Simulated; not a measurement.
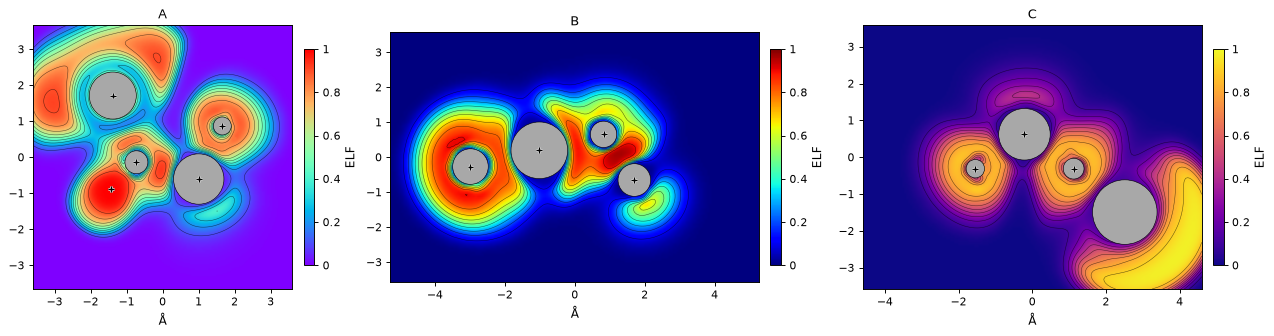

The ELF of 3 systems, each on a plane through atoms (crosses mark nuclei in the plane; grey discs cover the cores).

All numbers below come from isolated molecule in a Gaussian basis; Kohn-Sham density functional theory, functional PBE0.

System 1: F₂GaOSi (SMILES F[Si](F)[O][Ga]) (doublet), the plane of atoms F1, Si5 and O4. Geometry: B3LYP-D3(BJ)/def2-SVP.

```xyz
5

F     1.9769    0.9544    0.0516
F     0.2744    1.3201   -1.8581
Ga   -1.5285   -1.2146    1.0107
O    -0.1724   -0.6207   -0.0827
Si    0.9659    0.1615   -0.9477
```

System 2: CH₄AlBCl (SMILES B[CH2][Al+][Cl]) (charge +1), the plane of atoms Al2, C1 and B3. Geometry: r2SCAN-D4/def2-SVP.

```xyz
8

C    -0.7380    1.3159   -1.3724
Al    0.2858    1.6924   -2.9191
B    -0.8341   -0.2412   -1.1553
Cl    1.3761    2.1192   -4.5701
H    -1.7094    1.8060   -1.5881
H    -0.1964    1.8567   -0.5699
H     0.0139   -0.7931   -0.5065
H    -1.7225   -0.8506   -1.6881
```

System 3: ClFH₂NSbSi (charge +1, doublet), the plane of atoms Sb4, N3 and H7. Geometry: PBE0-D3(BJ)/def2-SVP; core potentials replace the inner electrons of Sb.

```yaml
atoms:
  - { symbol: Cl, position_ang: [-2.4127, -1.5784, 2.0509] }
  - { symbol: F, position_ang: [-2.5544, -2.1335, -0.9010] }
  - { symbol: N, position_ang: [-0.4699, -0.7610, -0.2036] }
  - { symbol: Sb, position_ang: [-0.7451, 0.2743, -1.8507] }
  - { symbol: Si, position_ang: [-1.5157, -2.1164, 0.3325] }
  - { symbol: H, position_ang: [-0.7504, -3.3676, 0.4206] }
  - { symbol: H, position_ang: [0.3026, -0.4788, 0.4096] }
```

> Match each panel to its system.

Panel A is system 3, ClFH₂NSbSi: the plane holds F, N, Sb, Si and H. Si–F (1.61 Å): the ELF peaks at about 0.85 in the valence shell of F, 0.6 Å from its nucleus, and is about 0.50 at the midpoint. Panel B is system 2, CH₄AlBCl: the plane holds C, Al, B and Cl. C–B (1.58 Å): the ELF peaks at about 0.95 between the atoms; localised, covalent bonding. Panel C is system 1, F₂GaOSi: the plane holds F, O and Si. Si–F (1.63 Å): the ELF peaks at about 0.85 in the valence shell of F, 0.5 Å from its nucleus, and is about 0.55 at the midpoint.

Timing: 3 timed runs behind this (inputs of 5 to 8 atoms) took 5.4 to 36 s of wall time each, on 2 threads of Intel Xeon Platinum 8259CL (Skylake/Cascade Lake) or Intel Xeon Platinum 8488C (Sapphire Rapids). Launch command: `dft run input.yaml --threads 2 --pin off --max-ram 4350MiB --events-out events.jsonl --progress --plain --runs-dir runs`. The hosts were shared with other jobs. The program was a development build.
